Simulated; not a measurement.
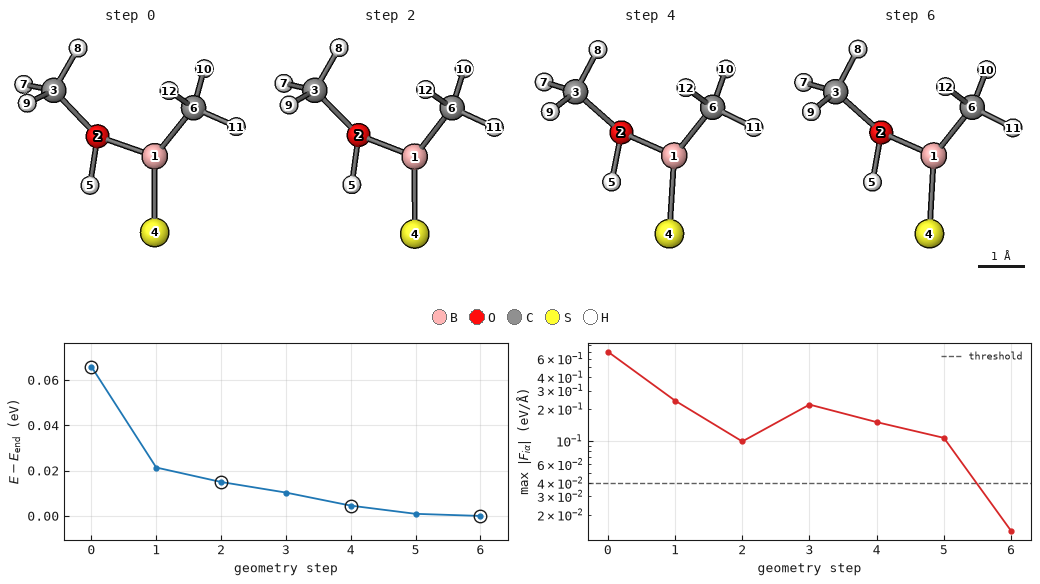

Frames of a constrained relaxation of C$_{2}$H$_{7}$BOS, marked on the history of the run. A ball-and-stick model, seen at a tilt.

The reaction that was planned forms O2–H5 and breaks B1–O2, S4–H5 (atoms numbered from 1 in input order).

Level of theory: RKS PBE0-D4/def2-SVP. Set-up: held fixed: the distance between atoms 2 (O) and 5 (H), the distance between atoms 1 (B) and 2 (O), the distance between atoms 4 (S) and 5 (H), counting from 1; force threshold 0.04 eV/Å; at most 150 steps.

Describe the path.

Answer. The atom that moves furthest after the best rigid fit is H9 (0.21 Å). By element the largest moves are H 0.21 Å, S 0.19 Å, O 0.18 Å, C 0.06 Å, B 0.04 Å. Near-neighbour distances that change, for instance: B1–S4 1.716 → 1.730 Å, B1–C6 1.574 → 1.561 Å, C3–H7 1.089 → 1.097 Å. Among the angles between lasting bonds that change: B1–O2–C3 131.1° → 124.0°, C3–O2–H5 128.9° → 122.3°, B1–O2–H5 87.0° → 82.7°. The energy falls by 0.066 eV in 6 geometry steps. Largest force component left free by the constraints: 0.7 eV/Å at the start, 0.014 eV/Å at the end. Cost: 7 s on 8 threads of Arm Neoverse V2 (shared host). From step 0 to 2: H12 moves most (0.09 Å), energy −0.051 eV. From step 2 to 4: S4 moves most (0.16 Å), energy −0.010 eV. From step 4 to 6: H5 moves most (0.04 Å), energy −0.005 eV.
